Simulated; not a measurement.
**Molecular dynamics of SiH2Cl2 (part 1 of 3)**

System: SiH2Cl2.
Method: RKS PBE/def2-SVP.

It belongs to a series of runs on one base structure; here: dynamics from the highest image of the converged band. Figures and captions count atoms from 1; the log counts them from 0 in places.

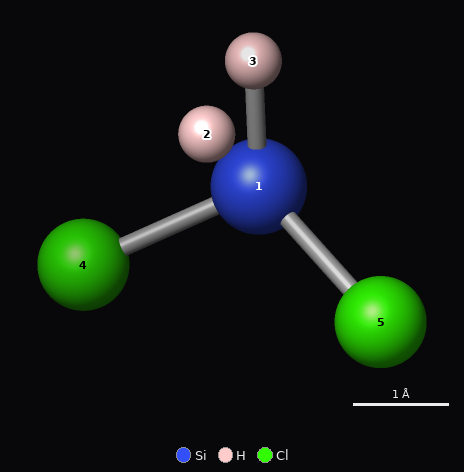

The input geometry (ball-and-stick view, seen at a tilt; atoms are numbered from 1 in the order of the input).

Input:
```yaml
crystal:
  periodic: [false, false, false]
  atoms:
    - { symbol: Si, position_ang: [0.281508, 1.0e-06, -0.470273] }
    - { symbol: H, position_ang: [0.574383, -4.3e-05, 1.240894] }
    - { symbol: H, position_ang: [1.49654, -3.4e-05, 0.437088] }
    - { symbol: Cl, position_ang: [-0.888307, 1.724291, -0.400018] }
    - { symbol: Cl, position_ang: [-0.888425, -1.724214, -0.399992] }
basis:
  gaussian: { orbitals: def2-SVP }
hamiltonian:
  xc: pbe
md:
  timestep: 0.5
  n_steps: 200
  ensemble: nve
  temperature: 300.0
  initial_velocities: maxwell_boltzmann
  seed: 2216
```

Launch command:
```bash
dft run input.yaml --threads 1 --pin off --max-ram 2048MiB --backend cpu --events-out ev --progress --plain --runs-dir out
```

Log:
```
Engine: dft, aarch64-unknown-linux-gnu
Functional definition: PBE
  parameter kappa = 0.804
  parameter beta = 0.06672455060314922
  exchange = pbe_x(kappa = kappa, mu = beta*pi^2/3)
  correlation = pbe_c(beta = beta)
702 factors; their error is unknown
mean field evaluation 1: about -32929.4444 eV, gradient 1.4e1 eV
mean field evaluation 2: about -32927.4390 eV, gradient 2.3e1 eV
mean field evaluation 4: about -32930.2365 eV, gradient 1.0e0 eV
mean field evaluation 8: about -32930.2399 eV, gradient 3.4e-2 eV
mean field evaluation 16: about -32930.1845 eV, gradient 6.0e-5 eV
mean field -32930.18453473 eV, -1210.1619607707 hartree, gradient 6.0e-5 eV, S^2 0.000000; 0 other end points of the search recorded, 0 dependent functions left out
the calculation of the forces begins
reference -32930.18456155 eV, -1210.1619617563 hartree; 25, 25 occupied and 39, 39 virtual orbitals, 702 factors
md step     0: t =     0.00 fs  T =   300.0 K  F+E_penalty+E_count = -32930.18453473 eV  E_kin = 0.116334 eV  conserved = -32930.06820074 eV  (25 SCF iters)
these checks for a lower state are left out or cut short: starts, cluster_reference, orbital_swaps, neighbouring_geometries, increment
702 factors; their error is unknown
mean field -32930.18256437 eV, -1210.1618883613 hartree, gradient 8.3e-6 eV, S^2 0.000000; 0 other end points of the search recorded, 0 dependent functions left out
the calculation of the forces begins
reference -32930.18259122 eV, -1210.1618893481 hartree; 25, 25 occupied and 39, 39 virtual orbitals, 702 factors
md step     1: t =     0.50 fs  T =   294.9 K  F+E_penalty+E_count = -32930.18256437 eV  E_kin = 0.114372 eV  conserved = -32930.06819192 eV  (29 SCF iters)
[... from here on the SCF iterations and repeated set-up lines of each step are left out, up to the last step ...]
md step     2: t =     1.00 fs  T =   279.8 K  F+E_penalty+E_count = -32930.17665861 eV  E_kin = 0.108513 eV  conserved = -32930.06814538 eV  (30 SCF iters)
md step     3: t =     1.50 fs  T =   256.6 K  F+E_penalty+E_count = -32930.16758661 eV  E_kin = 0.099522 eV  conserved = -32930.06806471 eV  (29 SCF iters)
md step     4: t =     2.00 fs  T =   228.7 K  F+E_penalty+E_count = -32930.15664376 eV  E_kin = 0.088681 eV  conserved = -32930.06796263 eV  (29 SCF iters)
md step     5: t =     2.50 fs  T =   200.1 K  F+E_penalty+E_count = -32930.14544795 eV  E_kin = 0.077589 eV  conserved = -32930.06785876 eV  (29 SCF iters)
md step     6: t =     3.00 fs  T =   175.0 K  F+E_penalty+E_count = -32930.13563218 eV  E_kin = 0.067857 eV  conserved = -32930.06777557 eV  (29 SCF iters)
md step     7: t =     3.50 fs  T =   156.7 K  F+E_penalty+E_count = -32930.12850059 eV  E_kin = 0.060769 eV  conserved = -32930.06773132 eV  (29 SCF iters)
md step     8: t =     4.00 fs  T =   147.0 K  F+E_penalty+E_count = -32930.12474756 eV  E_kin = 0.057013 eV  conserved = -32930.06773444 eV  (29 SCF iters)
md step     9: t =     4.50 fs  T =   145.8 K  F+E_penalty+E_count = -32930.12432769 eV  E_kin = 0.056547 eV  conserved = -32930.06778070 eV  (30 SCF iters)
md step    10: t =     5.00 fs  T =   151.3 K  F+E_penalty+E_count = -32930.12651878 eV  E_kin = 0.058664 eV  conserved = -32930.06785481 eV  (29 SCF iters)
md step    11: t =     5.50 fs  T =   160.4 K  F+E_penalty+E_count = -32930.13015294 eV  E_kin = 0.062217 eV  conserved = -32930.06793621 eV  (30 SCF iters)
md step    12: t =     6.00 fs  T =   170.0 K  F+E_penalty+E_count = -32930.13393435 eV  E_kin = 0.065930 eV  conserved = -32930.06800476 eV  (29 SCF iters)
md step    13: t =     6.50 fs  T =   177.2 K  F+E_penalty+E_count = -32930.13674873 eV  E_kin = 0.068702 eV  conserved = -32930.06804661 eV  (30 SCF iters)
md step    14: t =     7.00 fs  T =   180.1 K  F+E_penalty+E_count = -32930.13788535 eV  E_kin = 0.069829 eV  conserved = -32930.06805644 eV  (30 SCF iters)
md step    15: t =     7.50 fs  T =   178.2 K  F+E_penalty+E_count = -32930.13713592 eV  E_kin = 0.069102 eV  conserved = -32930.06803411 eV  (30 SCF iters)
md step    16: t =     8.00 fs  T =   172.3 K  F+E_penalty+E_count = -32930.13478735 eV  E_kin = 0.066801 eV  conserved = -32930.06798681 eV  (30 SCF iters)
md step    17: t =     8.50 fs  T =   164.0 K  F+E_penalty+E_count = -32930.13152756 eV  E_kin = 0.063604 eV  conserved = -32930.06792322 eV  (26 SCF iters)
md step    18: t =     9.00 fs  T =   155.9 K  F+E_penalty+E_count = -32930.12831732 eV  E_kin = 0.060466 eV  conserved = -32930.06785165 eV  (29 SCF iters)
md step    19: t =     9.50 fs  T =   150.8 K  F+E_penalty+E_count = -32930.12625895 eV  E_kin = 0.058480 eV  conserved = -32930.06777890 eV  (28 SCF iters)
md step    20: t =    10.00 fs  T =   151.6 K  F+E_penalty+E_count = -32930.12648495 eV  E_kin = 0.058775 eV  conserved = -32930.06770997 eV  (29 SCF iters)
md step    21: t =    10.50 fs  T =   161.0 K  F+E_penalty+E_count = -32930.13007667 eV  E_kin = 0.062429 eV  conserved = -32930.06764785 eV  (29 SCF iters)
md step    22: t =    11.00 fs  T =   181.6 K  F+E_penalty+E_count = -32930.13801413 eV  E_kin = 0.070420 eV  conserved = -32930.06759429 eV  (29 SCF iters)
md step    23: t =    11.50 fs  T =   215.6 K  F+E_penalty+E_count = -32930.15114883 eV  E_kin = 0.083598 eV  conserved = -32930.06755080 eV  (29 SCF iters)
md step    24: t =    12.00 fs  T =   264.7 K  F+E_penalty+E_count = -32930.17018482 eV  E_kin = 0.102664 eV  conserved = -32930.06752070 eV  (28 SCF iters)
md step    25: t =    12.50 fs  T =   330.4 K  F+E_penalty+E_count = -32930.19564135 eV  E_kin = 0.128129 eV  conserved = -32930.06751218 eV  (27 SCF iters)
md step    26: t =    13.00 fs  T =   413.2 K  F+E_penalty+E_count = -32930.22775494 eV  E_kin = 0.160212 eV  conserved = -32930.06754319 eV  (26 SCF iters)
md step    27: t =    13.50 fs  T =   512.2 K  F+E_penalty+E_count = -32930.26625642 eV  E_kin = 0.198608 eV  conserved = -32930.06764799 eV  (26 SCF iters)
md step    28: t =    14.00 fs  T =   624.2 K  F+E_penalty+E_count = -32930.30994136 eV  E_kin = 0.242060 eV  conserved = -32930.06788146 eV  (26 SCF iters)
md step    29: t =    14.50 fs  T =   741.9 K  F+E_penalty+E_count = -32930.35599860 eV  E_kin = 0.287691 eV  conserved = -32930.06830712 eV  (26 SCF iters)
md step    30: t =    15.00 fs  T =   852.0 K  F+E_penalty+E_count = -32930.39931943 eV  E_kin = 0.330380 eV  conserved = -32930.06893915 eV  (26 SCF iters)
md step    31: t =    15.50 fs  T =   936.3 K  F+E_penalty+E_count = -32930.43267179 eV  E_kin = 0.363063 eV  conserved = -32930.06960851 eV  (26 SCF iters)
md step    32: t =    16.00 fs  T =   979.5 K  F+E_penalty+E_count = -32930.44961885 eV  E_kin = 0.379812 eV  conserved = -32930.06980729 eV  (26 SCF iters)
md step    33: t =    16.50 fs  T =   987.7 K  F+E_penalty+E_count = -32930.45187543 eV  E_kin = 0.383002 eV  conserved = -32930.06887382 eV  (26 SCF iters)
md step    34: t =    17.00 fs  T =  1007.3 K  F+E_penalty+E_count = -32930.45752760 eV  E_kin = 0.390601 eV  conserved = -32930.06692707 eV  (26 SCF iters)
md step    35: t =    17.50 fs  T =  1112.3 K  F+E_penalty+E_count = -32930.49699117 eV  E_kin = 0.431322 eV  conserved = -32930.06566939 eV  (26 SCF iters)
md step    36: t =    18.00 fs  T =  1345.0 K  F+E_penalty+E_count = -32930.58830754 eV  E_kin = 0.521560 eV  conserved = -32930.06674722 eV  (26 SCF iters)
md step    37: t =    18.50 fs  T =  1665.9 K  F+E_penalty+E_count = -32930.71527698 eV  E_kin = 0.645989 eV  conserved = -32930.06928784 eV  (25 SCF iters)
md step    38: t =    19.00 fs  T =  1981.7 K  F+E_penalty+E_count = -32930.83956958 eV  E_kin = 0.768446 eV  conserved = -32930.07112351 eV  (27 SCF iters)
md step    39: t =    19.50 fs  T =  2217.5 K  F+E_penalty+E_count = -32930.93129373 eV  E_kin = 0.859896 eV  conserved = -32930.07139743 eV  (27 SCF iters)
md step    40: t =    20.00 fs  T =  2353.2 K  F+E_penalty+E_count = -32930.98315807 eV  E_kin = 0.912542 eV  conserved = -32930.07061623 eV  (27 SCF iters)
md step    41: t =    20.50 fs  T =  2411.8 K  F+E_penalty+E_count = -32931.00473959 eV  E_kin = 0.935231 eV  conserved = -32930.06950854 eV  (27 SCF iters)
md step    42: t =    21.00 fs  T =  2432.9 K  F+E_penalty+E_count = -32931.01191054 eV  E_kin = 0.943415 eV  conserved = -32930.06849565 eV  (27 SCF iters)
md step    43: t =    21.50 fs  T =  2455.7 K  F+E_penalty+E_count = -32931.01999612 eV  E_kin = 0.952271 eV  conserved = -32930.06772518 eV  (27 SCF iters)
md step    44: t =    22.00 fs  T =  2511.0 K  F+E_penalty+E_count = -32931.04096071 eV  E_kin = 0.973726 eV  conserved = -32930.06723486 eV  (28 SCF iters)
md step    45: t =    22.50 fs  T =  2618.4 K  F+E_penalty+E_count = -32931.08244775 eV  E_kin = 1.015381 eV  conserved = -32930.06706718 eV  (28 SCF iters)
md step    46: t =    23.00 fs  T =  2784.1 K  F+E_penalty+E_count = -32931.14693655 eV  E_kin = 1.079608 eV  conserved = -32930.06732823 eV  (26 SCF iters)
md step    47: t =    23.50 fs  T =  2996.4 K  F+E_penalty+E_count = -32931.23013249 eV  E_kin = 1.161943 eV  conserved = -32930.06818932 eV  (26 SCF iters)
md step    48: t =    24.00 fs  T =  3220.6 K  F+E_penalty+E_count = -32931.31867548 eV  E_kin = 1.248896 eV  conserved = -32930.06977939 eV  (27 SCF iters)
md step    49: t =    24.50 fs  T =  3396.8 K  F+E_penalty+E_count = -32931.38905159 eV  E_kin = 1.317206 eV  conserved = -32930.07184544 eV  (27 SCF iters)
md step    50: t =    25.00 fs  T =  3454.9 K  F+E_penalty+E_count = -32931.41292713 eV  E_kin = 1.339736 eV  conserved = -32930.07319091 eV  (27 SCF iters)
md step    51: t =    25.50 fs  T =  3364.2 K  F+E_penalty+E_count = -32931.37628285 eV  E_kin = 1.304575 eV  conserved = -32930.07170738 eV  (27 SCF iters)
md step    52: t =    26.00 fs  T =  3200.6 K  F+E_penalty+E_count = -32931.30818503 eV  E_kin = 1.241139 eV  conserved = -32930.06704597 eV  (26 SCF iters)
md step    53: t =    26.50 fs  T =  3133.5 K  F+E_penalty+E_count = -32931.27909855 eV  E_kin = 1.215089 eV  conserved = -32930.06400908 eV  (28 SCF iters)
md step    54: t =    27.00 fs  T =  3261.8 K  F+E_penalty+E_count = -32931.33175024 eV  E_kin = 1.264876 eV  conserved = -32930.06687380 eV  (28 SCF iters)
md step    55: t =    27.50 fs  T =  3491.4 K  F+E_penalty+E_count = -32931.42554336 eV  E_kin = 1.353878 eV  conserved = -32930.07166494 eV  (28 SCF iters)
md step    56: t =    28.00 fs  T =  3649.1 K  F+E_penalty+E_count = -32931.48837877 eV  E_kin = 1.415031 eV  conserved = -32930.07334823 eV  (26 SCF iters)
md step    57: t =    28.50 fs  T =  3653.3 K  F+E_penalty+E_count = -32931.48872560 eV  E_kin = 1.416694 eV  conserved = -32930.07203133 eV  (28 SCF iters)
md step    58: t =    29.00 fs  T =  3535.6 K  F+E_penalty+E_count = -32931.44081946 eV  E_kin = 1.371017 eV  conserved = -32930.06980289 eV  (28 SCF iters)
md step    59: t =    29.50 fs  T =  3373.9 K  F+E_penalty+E_count = -32931.37625033 eV  E_kin = 1.308317 eV  conserved = -32930.06793317 eV  (28 SCF iters)
md step    60: t =    30.00 fs  T =  3240.9 K  F+E_penalty+E_count = -32931.32354210 eV  E_kin = 1.256772 eV  conserved = -32930.06676962 eV  (28 SCF iters)
md step    61: t =    30.50 fs  T =  3184.4 K  F+E_penalty+E_count = -32931.30115183 eV  E_kin = 1.234855 eV  conserved = -32930.06629730 eV  (27 SCF iters)
md step    62: t =    31.00 fs  T =  3224.0 K  F+E_penalty+E_count = -32931.31667562 eV  E_kin = 1.250185 eV  conserved = -32930.06649056 eV  (28 SCF iters)
md step    63: t =    31.50 fs  T =  3351.1 K  F+E_penalty+E_count = -32931.36689606 eV  E_kin = 1.299474 eV  conserved = -32930.06742194 eV  (28 SCF iters)
md step    64: t =    32.00 fs  T =  3527.0 K  F+E_penalty+E_count = -32931.43689129 eV  E_kin = 1.367701 eV  conserved = -32930.06919027 eV  (28 SCF iters)
md step    65: t =    32.50 fs  T =  3682.1 K  F+E_penalty+E_count = -32931.49943861 eV  E_kin = 1.427839 eV  conserved = -32930.07159946 eV  (27 SCF iters)
md step    66: t =    33.00 fs  T =  3729.6 K  F+E_penalty+E_count = -32931.51979118 eV  E_kin = 1.446268 eV  conserved = -32930.07352329 eV  (28 SCF iters)
md step    67: t =    33.50 fs  T =  3615.4 K  F+E_penalty+E_count = -32931.47460464 eV  E_kin = 1.401994 eV  conserved = -32930.07261070 eV  (27 SCF iters)
md step    68: t =    34.00 fs  T =  3398.0 K  F+E_penalty+E_count = -32931.38540304 eV  E_kin = 1.317694 eV  conserved = -32930.06770934 eV  (27 SCF iters)
md step    69: t =    34.50 fs  T =  3260.0 K  F+E_penalty+E_count = -32931.32767824 eV  E_kin = 1.264158 eV  conserved = -32930.06352016 eV  (28 SCF iters)
md step    70: t =    35.00 fs  T =  3338.9 K  F+E_penalty+E_count = -32931.36073861 eV  E_kin = 1.294775 eV  conserved = -32930.06596405 eV  (27 SCF iters)
md step    71: t =    35.50 fs  T =  3555.7 K  F+E_penalty+E_count = -32931.45031134 eV  E_kin = 1.378845 eV  conserved = -32930.07146597 eV  (28 SCF iters)
md step    72: t =    36.00 fs  T =  3715.9 K  F+E_penalty+E_count = -32931.51464108 eV  E_kin = 1.440934 eV  conserved = -32930.07370744 eV  (26 SCF iters)
md step    73: t =    36.50 fs  T =  3715.6 K  F+E_penalty+E_count = -32931.51321534 eV  E_kin = 1.440835 eV  conserved = -32930.07238059 eV  (26 SCF iters)
md step    74: t =    37.00 fs  T =  3583.0 K  F+E_penalty+E_count = -32931.45933629 eV  E_kin = 1.389420 eV  conserved = -32930.06991581 eV  (26 SCF iters)
md step    75: t =    37.50 fs  T =  3403.5 K  F+E_penalty+E_count = -32931.38767505 eV  E_kin = 1.319822 eV  conserved = -32930.06785334 eV  (25 SCF iters)
md step    76: t =    38.00 fs  T =  3257.1 K  F+E_penalty+E_count = -32931.32965468 eV  E_kin = 1.263042 eV  conserved = -32930.06661242 eV  (26 SCF iters)
md step    77: t =    38.50 fs  T =  3194.7 K  F+E_penalty+E_count = -32931.30502002 eV  E_kin = 1.238858 eV  conserved = -32930.06616172 eV  (26 SCF iters)
md step    78: t =    39.00 fs  T =  3235.5 K  F+E_penalty+E_count = -32931.32110266 eV  E_kin = 1.254660 eV  conserved = -32930.06644276 eV  (27 SCF iters)
md step    79: t =    39.50 fs  T =  3367.4 K  F+E_penalty+E_count = -32931.37331289 eV  E_kin = 1.305813 eV  conserved = -32930.06749985 eV  (29 SCF iters)
md step    80: t =    40.00 fs  T =  3546.6 K  F+E_penalty+E_count = -32931.44471488 eV  E_kin = 1.375316 eV  conserved = -32930.06939903 eV  (28 SCF iters)
md step    81: t =    40.50 fs  T =  3698.4 K  F+E_penalty+E_count = -32931.50604346 eV  E_kin = 1.434170 eV  conserved = -32930.07187326 eV  (27 SCF iters)
md step    82: t =    41.00 fs  T =  3734.2 K  F+E_penalty+E_count = -32931.52170669 eV  E_kin = 1.448050 eV  conserved = -32930.07365640 eV  (26 SCF iters)
md step    83: t =    41.50 fs  T =  3606.2 K  F+E_penalty+E_count = -32931.47073053 eV  E_kin = 1.398405 eV  conserved = -32930.07232580 eV  (27 SCF iters)
md step    84: t =    42.00 fs  T =  3387.3 K  F+E_penalty+E_count = -32931.38065392 eV  E_kin = 1.313525 eV  conserved = -32930.06712918 eV  (29 SCF iters)
md step    85: t =    42.50 fs  T =  3267.4 K  F+E_penalty+E_count = -32931.33043481 eV  E_kin = 1.267034 eV  conserved = -32930.06340044 eV  (27 SCF iters)
md step    86: t =    43.00 fs  T =  3368.2 K  F+E_penalty+E_count = -32931.37262957 eV  E_kin = 1.306139 eV  conserved = -32930.06649084 eV  (28 SCF iters)
md step    87: t =    43.50 fs  T =  3589.5 K  F+E_penalty+E_count = -32931.46383956 eV  E_kin = 1.391933 eV  conserved = -32930.07190610 eV  (27 SCF iters)
md step    88: t =    44.00 fs  T =  3736.9 K  F+E_penalty+E_count = -32931.52283032 eV  E_kin = 1.449114 eV  conserved = -32930.07371645 eV  (26 SCF iters)
md step    89: t =    44.50 fs  T =  3721.2 K  F+E_penalty+E_count = -32931.51516712 eV  E_kin = 1.443016 eV  conserved = -32930.07215106 eV  (26 SCF iters)
md step    90: t =    45.00 fs  T =  3580.5 K  F+E_penalty+E_count = -32931.45811064 eV  E_kin = 1.388445 eV  conserved = -32930.06966600 eV  (26 SCF iters)
md step    91: t =    45.50 fs  T =  3402.4 K  F+E_penalty+E_count = -32931.38703866 eV  E_kin = 1.319365 eV  conserved = -32930.06767367 eV  (28 SCF iters)
md step    92: t =    46.00 fs  T =  3264.7 K  F+E_penalty+E_count = -32931.33249009 eV  E_kin = 1.265972 eV  conserved = -32930.06651809 eV  (28 SCF iters)
md step    93: t =    46.50 fs  T =  3215.1 K  F+E_penalty+E_count = -32931.31291979 eV  E_kin = 1.246770 eV  conserved = -32930.06615019 eV  (27 SCF iters)
md step    94: t =    47.00 fs  T =  3269.4 K  F+E_penalty+E_count = -32931.33432710 eV  E_kin = 1.267809 eV  conserved = -32930.06651774 eV  (25 SCF iters)
md step    95: t =    47.50 fs  T =  3411.9 K  F+E_penalty+E_count = -32931.39072214 eV  E_kin = 1.323049 eV  conserved = -32930.06767272 eV  (27 SCF iters)
md step    96: t =    48.00 fs  T =  3594.8 K  F+E_penalty+E_count = -32931.46365754 eV  E_kin = 1.393992 eV  conserved = -32930.06966527 eV  (28 SCF iters)
md step    97: t =    48.50 fs  T =  3740.4 K  F+E_penalty+E_count = -32931.52258790 eV  E_kin = 1.450436 eV  conserved = -32930.07215197 eV  (25 SCF iters)
md step    98: t =    49.00 fs  T =  3760.9 K  F+E_penalty+E_count = -32931.53210944 eV  E_kin = 1.458391 eV  conserved = -32930.07371844 eV  (25 SCF iters)
md step    99: t =    49.50 fs  T =  3618.1 K  F+E_penalty+E_count = -32931.47494547 eV  E_kin = 1.403041 eV  conserved = -32930.07190426 eV  (25 SCF iters)
md step   100: t =    50.00 fs  T =  3401.6 K  F+E_penalty+E_count = -32931.38556802 eV  E_kin = 1.319083 eV  conserved = -32930.06648479 eV  (27 SCF iters)
md step   101: t =    50.50 fs  T =  3305.6 K  F+E_penalty+E_count = -32931.34523708 eV  E_kin = 1.281836 eV  conserved = -32930.06340108 eV  (26 SCF iters)
md step   102: t =    51.00 fs  T =  3430.0 K  F+E_penalty+E_count = -32931.39723408 eV  E_kin = 1.330090 eV  conserved = -32930.06714377 eV  (26 SCF iters)
md step   103: t =    51.50 fs  T =  3652.8 K  F+E_penalty+E_count = -32931.48881768 eV  E_kin = 1.416473 eV  conserved = -32930.07234429 eV  (26 SCF iters)
md step   104: t =    52.00 fs  T =  3783.9 K  F+E_penalty+E_count = -32931.54099514 eV  E_kin = 1.467326 eV  conserved = -32930.07366904 eV  (25 SCF iters)
md step   105: t =    52.50 fs  T =  3750.7 K  F+E_penalty+E_count = -32931.52633674 eV  E_kin = 1.454456 eV  conserved = -32930.07188092 eV  (26 SCF iters)
md step   106: t =    53.00 fs  T =  3601.3 K  F+E_penalty+E_count = -32931.46592708 eV  E_kin = 1.396522 eV  conserved = -32930.06940506 eV  (25 SCF iters)
md step   107: t =    53.50 fs  T =  3424.4 K  F+E_penalty+E_count = -32931.39543070 eV  E_kin = 1.327928 eV  conserved = -32930.06750231 eV  (26 SCF iters)
md step   108: t =    54.00 fs  T =  3295.0 K  F+E_penalty+E_count = -32931.34419011 eV  E_kin = 1.277749 eV  conserved = -32930.06644137 eV  (26 SCF iters)
```

Run time: the PBE/def2-SVP dynamics run behind this (5 atoms in its input) took 3.9 min on one thread of Arm Neoverse V1, with a peak memory of 0.1 GiB. The host was shared, so the time is rough. The program was a development build.
